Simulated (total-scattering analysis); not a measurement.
# Which pairs make the peaks of G(r)? The case of liquid CsBr

56 atoms of liquid CsBr at 950 K were simulated by ab initio molecular dynamics, DFT, PBE, plane waves, PAW, Langevin thermostat, no spin, fixed volume, run in the unnamed code. The density is 2.98 g/cm³, the mean pressure 0.6 GPa. All curves are averages over 1.2 ps. That is long enough for bond lengths and angles, too short for slow changes of the network. It starts from the last frame of a classical run.

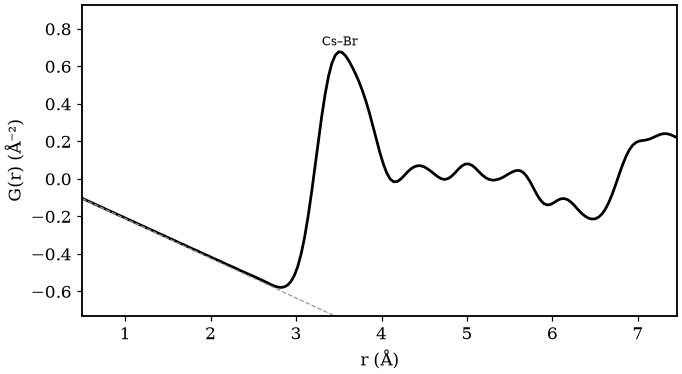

Here the peak at 3.51 Å comes mainly from Cs–Br pairs. Each Cs has 5.2 Br neighbours up to 4.84 Å, the first minimum of that pair's own function. The dashed line is −4πρ₀r, with 0.0168 atoms per Å³; G(r) runs along it at small r, where there are no pairs. The curve includes the broadening of a measurement up to Q = 20 Å⁻¹ with a Lorch window. It is the one for X-rays.

Cost of the run (unnamed code, dynamics of 391 steps, PBE, CsBr, 56 atoms, k-mesh 1×1×1, cutoff 420 eV): 88 min of wall time on 4 threads of Arm Neoverse V1, shared host.
